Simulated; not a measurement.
# Doped leads and a thin layer: GaN/AlN, part 3 of 4

How does the resistance of GaN/AlN depend on the carrier density? The lead is GaN wurtzite(0001) and the layer set into it AlN wurtzite(0001), on a common net of side 3.13 Å (-2.8 % and +0.0 % against typed lattice constants near PBE's). Layer spacings come from each crystal relaxed along the normal on that net, and the joins take bond lengths estimated from both crystals. The first steps treat the bulk crystals alone. LDA has lattice constants of its own, so the true strain differs.

LDA DFT, plane waves, PAW files (the session's first sound run).

So far. Step 3 (Band edges, strain 0, crystal AlN wurtzite(0001)): The searched edges give 4.14 eV, as on the mesh. Step 5 (The bulk crystal and its band edges, strain -0.028 …): The searched edges give 2.16 eV, as on the mesh.

### Step 6. Conductance between doped leads, carrier density 2e21 electrons a cm³

This step: LDA DFT, plane waves, PAW files; ballistic transmission by layer matching, the first crystal as both leads.

System of this step: GaN (24) / AlN (4). The cell holds 28 atoms: 14 N, 12 Ga and 2 Al. Its edges and angles: a = 3.130 Å, b = 3.130 Å, c = 35.837 Å, α = 90.0°, β = 90.0°, γ = 120.0°. Regions: 0: GaN, 24 atoms (12 N and 12 Ga); 1: AlN, 4 atoms (2 N and 2 Al). The structure's axis is c. The cell carries charge −0.6081.

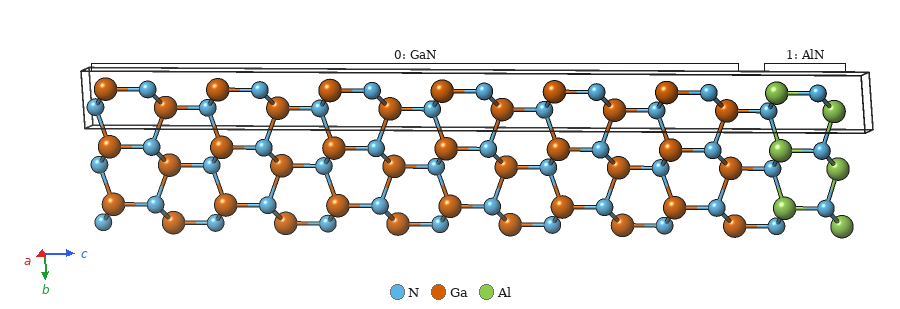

The cell of this step (nitrogen blue, gallium orange, aluminium green). 1×3×1 cells are drawn.

A background charge fills the lead's band edge, with occupations at 300 K and a denser mesh for the small Fermi surface.

input.yaml

```yaml
crystal:
  lattice:
    - [3.13, 0.0, 0.0]
    - [-1.565, 2.7106595138, 0.0]
    - [0.0, 0.0, 35.8365074277]
  atoms:
    - { symbol: "N", position: [0.3333333333, 0.6666666667, 0.0] }
    - { symbol: Ga, position: [0.6666666667, 0.3333333333, 0.0180422124] }
    - { symbol: "N", position: [0.6666666667, 0.3333333333, 0.0719351537] }
    - { symbol: Ga, position: [0.3333333333, 0.6666666667, 0.0899773661] }
    - { symbol: "N", position: [0.3333333333, 0.6666666667, 0.1438703074] }
    - { symbol: Ga, position: [0.6666666667, 0.3333333333, 0.1619125198] }
    - { symbol: "N", position: [0.6666666667, 0.3333333333, 0.2158054612] }
    - { symbol: Ga, position: [0.3333333333, 0.6666666667, 0.2338476736] }
    - { symbol: "N", position: [0.3333333333, 0.6666666667, 0.2877406149] }
    - { symbol: Ga, position: [0.6666666667, 0.3333333333, 0.3057828273] }
    - { symbol: "N", position: [0.6666666667, 0.3333333333, 0.3596757686] }
    - { symbol: Ga, position: [0.3333333333, 0.6666666667, 0.377717981] }
    - { symbol: "N", position: [0.3333333333, 0.6666666667, 0.4316109223] }
    - { symbol: Ga, position: [0.6666666667, 0.3333333333, 0.4496531347] }
    - { symbol: "N", position: [0.6666666667, 0.3333333333, 0.503546076] }
    - { symbol: Ga, position: [0.3333333333, 0.6666666667, 0.5215882884] }
    - { symbol: "N", position: [0.3333333333, 0.6666666667, 0.5754812298] }
    - { symbol: Ga, position: [0.6666666667, 0.3333333333, 0.5935234422] }
    - { symbol: "N", position: [0.6666666667, 0.3333333333, 0.6474163835] }
    - { symbol: Ga, position: [0.3333333333, 0.6666666667, 0.6654585959] }
    - { symbol: "N", position: [0.3333333333, 0.6666666667, 0.7193515372] }
    - { symbol: Ga, position: [0.6666666667, 0.3333333333, 0.7373937496] }
    - { symbol: "N", position: [0.6666666667, 0.3333333333, 0.7912866909] }
    - { symbol: Ga, position: [0.3333333333, 0.6666666667, 0.8093289033] }
    - { symbol: "N", position: [0.3333333333, 0.6666666667, 0.8628137043] }
    - { symbol: Al, position: [0.6666666667, 0.3333333333, 0.8784051664] }
    - { symbol: "N", position: [0.6666666667, 0.3333333333, 0.931202782] }
    - { symbol: Al, position: [0.3333333333, 0.6666666667, 0.9467942441] }
total_charge: -0.6081
kpoints:
  mp_grid: { grid: [18, 18, 3] }
scf:
  occupations: { method: fermi_dirac, width: 0.02585 }
  max_iter: 120
hamiltonian:
  xc: lda
output:
  eigenvalues: true
  transmission: { leads: [[10, 14]], kmesh: [36, 36] }
  write_potential: true
  write_density: true
  volumetric_format: npy
```

Launch:

```sh
$ dft run input.yaml --threads 4 --pin off --max-ram 16384MiB --backend cpu --events-out ev --progress --plain --runs-dir out
```

Numbers of over 12 decimals in the logs are rounded to 6 here.

The log of the run:

```text
[...]
Crystal: 28 atoms, lattice volume = 304.050 Å³
Basis set: ecut = 420 eV, 5903 PW (Γ)
Bands: 145, of which v1, the nominal top of the filled ones, is band 116 counted from 1 (115 counted from 0)
Symmetry: 6 space group operations
[...]
k-points: 101 of 972 (time reversal used)
[...]
SCF iter   1: F=—  HF=-50757.985504 eV  |F-HF|=—  |Δ(HF+E_count)|=         —  Δρ=2.29e-2  dr2=1.42e1  ethr=1.77e-3  ⟨swp⟩=6.0  Hψ=56642  notcnv=0  defer=894
[...]
SCF iter  27: F=-50756.833162 eV  HF=-50756.833162 eV  |F-HF|=8.24e-8  |Δ(HF+E_count)|=   1.20e-8  Δρ=1.02e-6  dr2=8.15e-8  ethr=4.30e-11  ⟨swp⟩=10.7  Hψ=56277  notcnv=0
SCF 1 converged in 27 iterations: F = -50756.833162 eV  dr2 = 8.15e-8
[...]
transmission: 579 of 5715 steps passed
transmission: 1148 of 5715 steps passed
[...]
transmission: 5715 of 5715 steps passed
Second SCF, for the conductance: iteration 1, dr2 2.526e-4 eV
Second SCF, for the conductance: iteration 2, dr2 1.980e-4 eV
Second SCF, for the conductance: iteration 3, dr2 1.164e-4 eV
Second SCF, for the conductance: iteration 4, dr2 1.516e-5 eV
Second SCF, for the conductance: iteration 5, dr2 4.031e-6 eV
Second SCF, for the conductance: iteration 6, dr2 3.276e-6 eV
Second SCF, for the conductance: iteration 7, dr2 1.988e-6 eV
Second SCF, for the conductance: iteration 8, dr2 8.074e-7 eV
Second SCF, for the conductance: iteration 9, dr2 2.578e-7 eV
Second SCF, for the conductance: iteration 10, dr2 4.421e-8 eV
transmission: 579 of 5715 steps passed
transmission: 1148 of 5715 steps passed
[...]
transmission: 5715 of 5715 steps passed
SCF converged after 27 iterations
Free energy (F): -50756.833162 eV
[...]
Internal energy: -50756.831078 eV  (E = F + TS)
E sigma→0 (E₀):  -50756.832120 eV
Entropy (-TS):   -0.002084 eV (-0.074 meV/atom)
Fermi energy:    13.495694 eV
[...]
--- Band table (eV; the first three rows and the last of 101) ---
  k-point 0: bands = [... 112 lower, 9.7367, 9.7367, 9.8034, 9.8034, 11.9979, 12.4164, 12.6014, 13.3003, ... 25 higher]
  k-point 1: bands = [... 112 lower, 9.7370, 9.7370, 9.8036, 9.8036, 12.0481, 12.2698, 12.7802, 13.1038, ... 25 higher]
  k-point 2: bands = [... 112 lower, 9.6114, 9.6296, 9.7038, 9.7728, 12.2583, 12.6126, 12.7889, 13.4413, ... 25 higher]
  k-point 100: bands = [... 112 lower, 7.8979, 7.8982, 8.1032, 8.1035, 14.2037, 14.7052, 14.9907, 15.2296, ... 25 higher]
--- Transmission ---
  basis      : 73 plane waves across, 45 finite elements along
  points     : 127, standing for a mesh of 36 x 36
  filling    : by a second SCF (10 iterations) under fermi_dirac of width 0.025852 eV on a mesh of 36 x 36 x 5, whose Fermi level is 13.498112 eV
  energies   : 21 from -0.258520 to 0.258520 eV about the Fermi level, 0.025852 eV apart; the leads are filled to 0.000000 eV, and channels, transmission and decay are at 0.000000 eV
  crystal 0  : N2Ga2, at the sites [10, 14], period 5.1558 Å, over 30.93 Å; its Hamiltonian steps by up to 15.4 meV
    offset         : up to 0.0000 Å between an atom of the period and one for which it stands
    filled         : 1.1 meV over the level at which it is neutral
    channels       : 1.165123e-1 a spin
    conductance    : 1.0090e14 S/m² at 300 K; may be off by some 0.0 % by where its bands' edges are placed, 7.7 % from the k-mesh, 0.2 % from the distance to neutral
    slowest decay  : 0.1191 /Å at (0.1667, 0.0278)
  junction   : crystal 0 to crystal 0, 16.76 to 47.44 Å
    transmission   : 4.667396e-2 a spin
    conductance    : 4.2747e13 S/m² at 300 K (4.3487e13 on every other point, 4.2752e13 on every other energy)
    error estimate : 0.0 % from the energy spacing and 0.0 % from band edges of the leads and from resonances (wavevectors taken as independent; lower de), 4.1 % from the k-mesh, 3.0 % from the steps of its leads' Hamiltonians or their offsets (lay more layers), 0.1 % from the distance to neutral
    resistance     : 1.3482e-2 Ω µm² beyond half of each lead's own
```

Run time: 27 min. Hardware: 4 threads of Arm Neoverse V2, shared host; peak memory 13 GiB; 1.8 h of CPU time.

Numbers from this step:

```yaml
free_energy: -50756.8332 eV
fermi_energy: 13.50 eV
transmission_at_the_fermi_level_one_spin: 0.04667
lead_channels_at_the_fermi_level_one_spin: 0.1165
step_of_the_lead_s_hamiltonian_over_a_period: 15.4 meV
ballistic_conductance_of_the_lower_lead: 1.01e14 S/m²
junction_conductance: 4.27e13 S/m²
error_estimates_by_source_in_the_log_s_order: 0, 0, 4.1, 3, 0.1 %
resistance_area_product_beyond_the_leads: 0.01348 Ω um²
```

One spin. The transmission, zone mean by energy, zero at the Fermi level of the second SCF:

| energy (eV) | transmission, zone mean |
| --- | --- |
| -0.259 | 0.0368 |
| -0.233 | 0.0375 |
| -0.207 | 0.0391 |
| -0.181 | 0.0400 |
| -0.155 | 0.0408 |
| -0.129 | 0.0416 |
| -0.103 | 0.0423 |
| -0.078 | 0.0433 |
| -0.052 | 0.0442 |
| -0.026 | 0.0456 |
| 0.000 | 0.0467 |
| 0.026 | 0.0482 |
| 0.052 | 0.0492 |
| 0.078 | 0.0502 |
| 0.103 | 0.0515 |
| 0.129 | 0.0526 |
| 0.155 | 0.0537 |
| 0.181 | 0.0548 |
| 0.207 | 0.0559 |
| 0.233 | 0.0570 |
| 0.259 | 0.0583 |

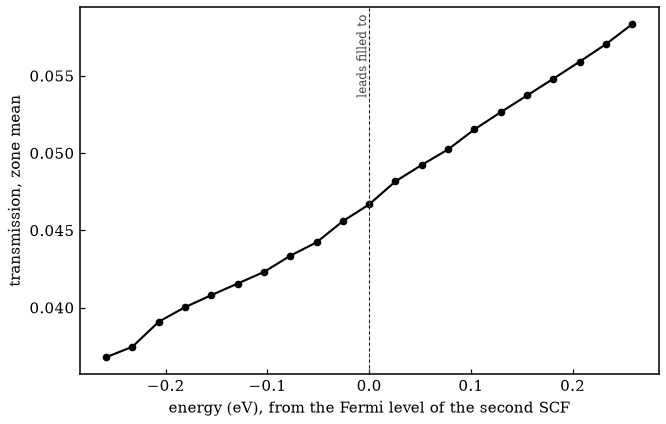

Transmission, zone mean against energy.

One spin. Table of open channels, zone mean by energy, zero at the Fermi level of the second SCF:

| energy (eV) | open channels, zone mean |
| --- | --- |
| -0.259 | 0.0841 |
| -0.233 | 0.0841 |
| -0.207 | 0.0934 |
| -0.181 | 0.0934 |
| -0.155 | 0.0934 |
| -0.129 | 0.0934 |
| -0.103 | 0.0934 |
| -0.078 | 0.0980 |
| -0.052 | 0.0980 |
| -0.026 | 0.107 |
| 0.000 | 0.117 |
| 0.026 | 0.117 |
| 0.052 | 0.117 |
| 0.078 | 0.117 |
| 0.103 | 0.126 |
| 0.129 | 0.126 |
| 0.155 | 0.126 |
| 0.181 | 0.126 |
| 0.207 | 0.130 |
| 0.233 | 0.130 |
| 0.259 | 0.144 |

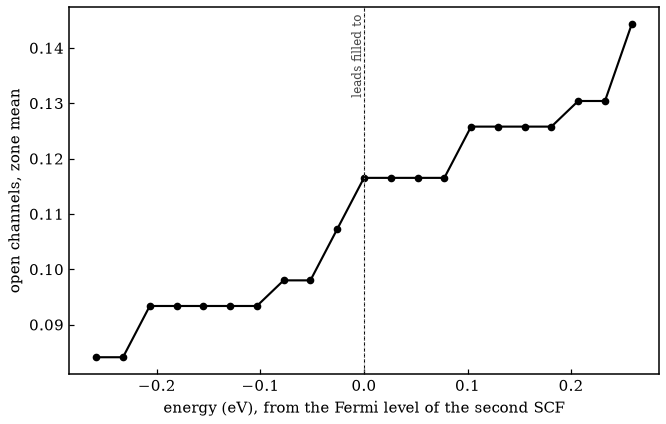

Open channels, zone mean, plotted against energy.

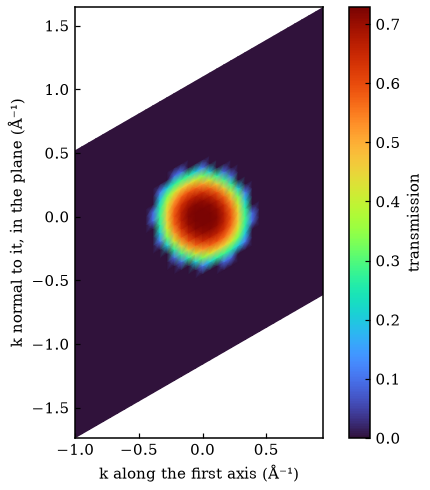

Transmission over k1 and k2. At 0.0000 eV from the Fermi level.

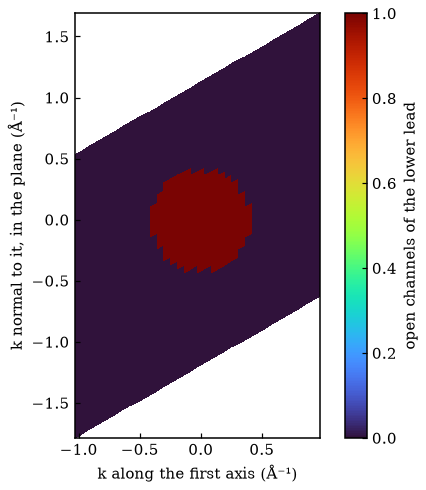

Open channels of the lower lead over k1 and k2. At 0.0000 eV from the Fermi level.

G = 4.3e13 S/m² (1/G = 0.0234 Ω µm²). The largest error estimate is 4.1 %, from the mesh across the current. In the worse lead the potential repeats within 15 meV, which the program lets pass.

### Step 7. Conductance between doped leads, carrier density 1e21 electrons a cm³

Another carrier density.

Changes to input.yaml since step 6:

```diff
@@ -34,3 +34,3 @@
     - { symbol: Al, position: [0.3333333333, 0.6666666667, 0.9467942441] }
-total_charge: -0.6081
+total_charge: -0.30405
 kpoints:
```

The log of the run:

```text
[...]
Crystal: 28 atoms, lattice volume = 304.050 Å³
Basis set: ecut = 420 eV, 5903 PW (Γ)
Bands: 145, of which v1, the nominal top of the filled ones, is band 116 counted from 1 (115 counted from 0)
Symmetry: 6 space group operations
[...]
k-points: 101 of 972 (time reversal used)
[...]
SCF iter   1: F=—  HF=-50761.175282 eV  |F-HF|=—  |Δ(HF+E_count)|=         —  Δρ=1.67e-2  dr2=2.06e0  ethr=1.77e-3  ⟨swp⟩=5.8  Hψ=54006  notcnv=0  defer=735
[...]
SCF iter  11: F=-50760.881854 eV  HF=-50760.881854 eV  |F-HF|=7.67e-9  |Δ(HF+E_count)|=   4.36e-8  Δρ=1.16e-6  dr2=6.99e-9  ethr=4.30e-11  ⟨swp⟩=10.1  Hψ=50072  notcnv=0
SCF 1 converged in 11 iterations: F = -50760.881854 eV  dr2 = 6.99e-9
[...]
transmission: 579 of 5715 steps passed
transmission: 1148 of 5715 steps passed
[...]
transmission: 5715 of 5715 steps passed
Second SCF, for the conductance: iteration 1, dr2 1.276e-3 eV
Second SCF, for the conductance: iteration 2, dr2 1.119e-3 eV
Second SCF, for the conductance: iteration 3, dr2 7.496e-4 eV
Second SCF, for the conductance: iteration 4, dr2 6.645e-5 eV
Second SCF, for the conductance: iteration 5, dr2 7.647e-6 eV
Second SCF, for the conductance: iteration 6, dr2 5.181e-6 eV
Second SCF, for the conductance: iteration 7, dr2 3.607e-6 eV
Second SCF, for the conductance: iteration 8, dr2 2.213e-6 eV
Second SCF, for the conductance: iteration 9, dr2 7.807e-7 eV
Second SCF, for the conductance: iteration 10, dr2 2.816e-7 eV
Second SCF, for the conductance: iteration 11, dr2 1.911e-7 eV
Second SCF, for the conductance: iteration 12, dr2 1.535e-7 eV
Second SCF, for the conductance: iteration 13, dr2 1.173e-7 eV
Second SCF, for the conductance: iteration 14, dr2 5.568e-8 eV
transmission: 579 of 5715 steps passed
transmission: 1148 of 5715 steps passed
[...]
transmission: 5715 of 5715 steps passed
SCF converged after 11 iterations
Free energy (F): -50760.881854 eV
[...]
Internal energy: -50760.880473 eV  (E = F + TS)
E sigma→0 (E₀):  -50760.881163 eV
Entropy (-TS):   -0.001381 eV (-0.049 meV/atom)
Fermi energy:    13.133572 eV
[...]
--- Band table (eV; the first three rows and the last of 101) ---
  k-point 0: bands = [... 112 lower, 9.7251, 9.7251, 9.8046, 9.8046, 11.9833, 12.4066, 12.6148, 13.2950, ... 25 higher]
  k-point 1: bands = [... 112 lower, 9.7254, 9.7254, 9.8047, 9.8047, 12.0271, 12.2758, 12.7806, 13.1089, ... 25 higher]
  k-point 2: bands = [... 112 lower, 9.5962, 9.6221, 9.6919, 9.7737, 12.2395, 12.6028, 12.8024, 13.4364, ... 25 higher]
  k-point 100: bands = [... 112 lower, 7.8967, 7.8982, 8.1101, 8.1111, 14.2643, 14.7068, 15.0014, 15.2448, ... 25 higher]
--- Transmission ---
  basis      : 73 plane waves across, 45 finite elements along
  points     : 127, standing for a mesh of 36 x 36
[...]
filled         : 16.4 meV over the level at which it is neutral
    channels       : 7.021605e-2 a spin
[...]
slowest decay  : 0.0855 /Å at (0.0833, 0.0833)
  junction   : crystal 0 to crystal 0, 16.76 to 47.44 Å
    transmission   : 2.573894e-2 a spin
[...]
resistance     : 2.6625e-2 Ω µm² beyond half of each lead's own
```

Run time: 28 min. Hardware: 4 threads; peak memory 13 GiB.

This step gave:

```
free energy                                   : -50760.8819 eV
Fermi energy                                  : 13.13 eV
transmission at the Fermi level, one spin     : 0.02574
lead channels at the Fermi level, one spin    : 0.07022
step of the lead's Hamiltonian over a period  : 41.2 meV
ballistic conductance of the lower lead       : 6.29e13 S/m²
junction conductance                          : 2.35e13 S/m²
error estimates by source, in the log's order : 0, 0, 4.8, 9.9, 2 %
resistance-area product beyond the leads      : 0.02662 Ω um²
```

One spin. The transmission, zone mean by energy, zero at the Fermi level of the second SCF:

| energy (eV) | transmission, zone mean |
| --- | --- |
| -0.259 | 0.0176 |
| -0.233 | 0.0181 |
| -0.207 | 0.0186 |
| -0.181 | 0.0199 |
| -0.155 | 0.0206 |
| -0.129 | 0.0216 |
| -0.103 | 0.0227 |
| -0.078 | 0.0235 |
| -0.052 | 0.0242 |
| -0.026 | 0.0249 |
| 0.000 | 0.0257 |
| 0.026 | 0.0266 |
| 0.052 | 0.0273 |
| 0.078 | 0.0282 |
| 0.103 | 0.0292 |
| 0.129 | 0.0303 |
| 0.155 | 0.0312 |
| 0.181 | 0.0322 |
| 0.207 | 0.0333 |
| 0.233 | 0.0342 |
| 0.259 | 0.0352 |

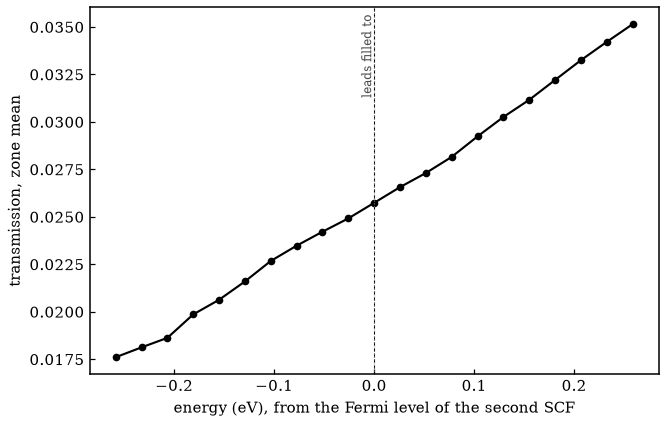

Transmission, zone mean against energy.

One spin. Open channels, zone mean against energy, zero at the Fermi level of the second SCF:

| energy (eV) | open channels, zone mean |
| --- | --- |
| -0.259 | 0.0471 |
| -0.233 | 0.0471 |
| -0.207 | 0.0471 |
| -0.181 | 0.0563 |
| -0.155 | 0.0563 |
| -0.129 | 0.0656 |
| -0.103 | 0.0656 |
| -0.078 | 0.0656 |
| -0.052 | 0.0656 |
| -0.026 | 0.0656 |
| 0.000 | 0.0702 |
| 0.026 | 0.0702 |
| 0.052 | 0.0702 |
| 0.078 | 0.0748 |
| 0.103 | 0.0841 |
| 0.129 | 0.0841 |
| 0.155 | 0.0841 |
| 0.181 | 0.0934 |
| 0.207 | 0.0934 |
| 0.233 | 0.0934 |
| 0.259 | 0.0934 |

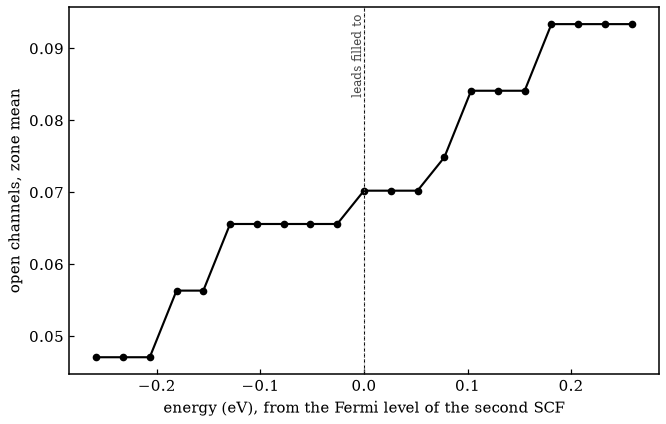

Open channels, zone mean against energy.

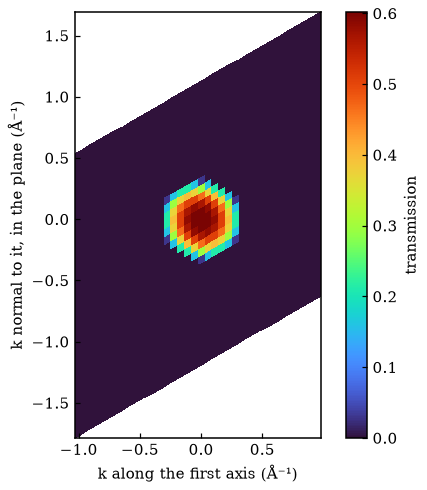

Transmission over k1 and k2. At 0.0000 eV from the Fermi level.

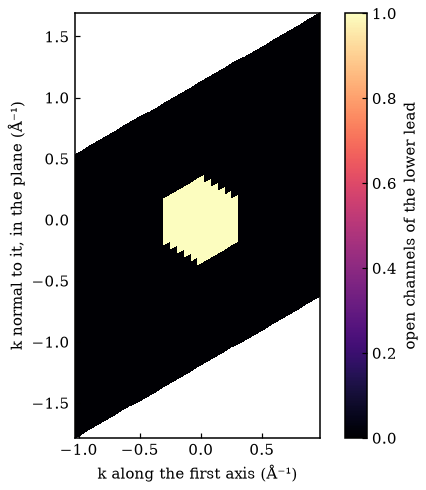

Open channels of the lower lead over k1 and k2. At 0.0000 eV from the Fermi level.

G = 2.4e13 S/m² (1/G = 0.0425 Ω µm²), 0.55 times the step before of this kind. The largest error estimate is 9.9 %, from the leads' potential steps. In the worse lead the potential repeats within 41 meV, which the program flags as too much for a lead, so a field runs through the lead, as a polar stacking gives, or the lead is short.

### Step 8. Conductance between doped leads, carrier density 2e20 electrons a cm³

Another carrier density.

Changes to input.yaml since step 7:

```diff
@@ -34,3 +34,3 @@
     - { symbol: Al, position: [0.3333333333, 0.6666666667, 0.9467942441] }
-total_charge: -0.30405
+total_charge: -0.06081
 kpoints:
```

The log of the run:

```text
[...]
Crystal: 28 atoms, lattice volume = 304.050 Å³
Basis set: ecut = 420 eV, 5903 PW (Γ)
Bands: 145, of which v1, the nominal top of the filled ones, is band 116 counted from 1 (115 counted from 0)
Symmetry: 6 space group operations
[...]
k-points: 101 of 972 (time reversal used)
[...]
--- Transmission ---
  basis      : 73 plane waves across, 45 finite elements along
  points     : 127, standing for a mesh of 36 x 36
[...]
filled         : 9.5 meV over the level at which it is neutral
    channels       : 2.391975e-2 a spin
[...]
slowest decay  : 0.0424 /Å at (0.0833, 0.0000)
  junction   : crystal 0 to crystal 0, 16.76 to 47.44 Å
    transmission   : 3.723459e-3 a spin
[...]
resistance     : 2.4802e-1 Ω µm² beyond half of each lead's own
[key lines of the parts left out:]
SCF converged after 10 iterations
Free energy (F): -50764.001698 eV
Fermi energy:    12.489798 eV
```

Wall time 37 min (4 threads); peak memory 14 GiB.

(Continued in part 4 of 4.)

[Logs are printed without paths, hosts, clocks, repeated set-up lines and the standing remarks that a program may print on its own settings, such as how far it seeks lower states.]

[Hosts, paths, dates, database ids (printed as entryN), source tags and the programs' standing remarks are cut or masked in the printed files.]
